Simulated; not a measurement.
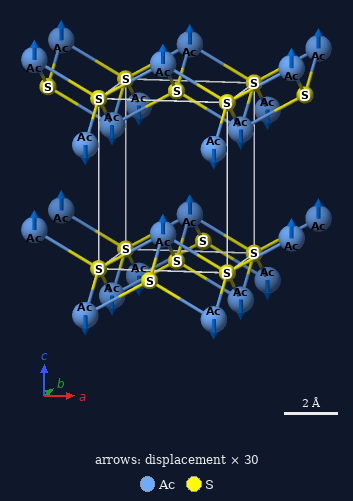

A relaxation of a crystal of AcS (built on the PbO type) (coarse preliminary run). The starting structure is drawn; blue arrows show the displacements (the part carried along by the change of the cell is left out), magnified 30 times.

The picture is a ball-and-stick view of the cell of the calculation, seen slightly off an axis.

Case: volume 40.773 Å^3/atom.

These are results of DFT PBEsol, scalar-relativistic, plane waves, PAW, not measurements. (plane-wave cutoff 600 eV; k-point mesh 4 × 4 × 4; occupations gaussian; smearing width 0.05 eV; no spin polarisation; cell relaxed at fixed volume; force threshold 0.01 eV/Å; at most 40 steps)

Q: Which element moves most?

A: Actinium: up to 0.026 Å, against 0.000 Å for sulfur.

Q: What did the optimiser do to the structure, and how much energy did it gain?

A: Over 1 accepted move (3 points after the start) the energy falls by 1.6 meV per atom. Largest force component: 0.22 eV/Å at the start, 0.0065 eV/Å at the end. The pressure goes from 0.64 to 0.08 GPa. The line search rejected the trial step at point 1 of the run. At 1 point the geometry stayed and the basis and grid were re-selected for the new cell (energy shift of less than 0.05 meV per atom at most each time). The largest moves relative to the cell, 0.026 Å, are those of Ac atoms. S stays in place. The drawn cell changes at constant volume: a = b 4.992 → 5.002 Å (+0.2 %), c 6.544 → 6.520 Å (−0.4 %). Some distances before and after: Ac–S 2.868 → 2.882 Å. The space group stays P4/nmm (No. 129). Cost: 27 s on 4 threads of Arm Neoverse N1, on a shared host, peak memory 0.9 GiB.
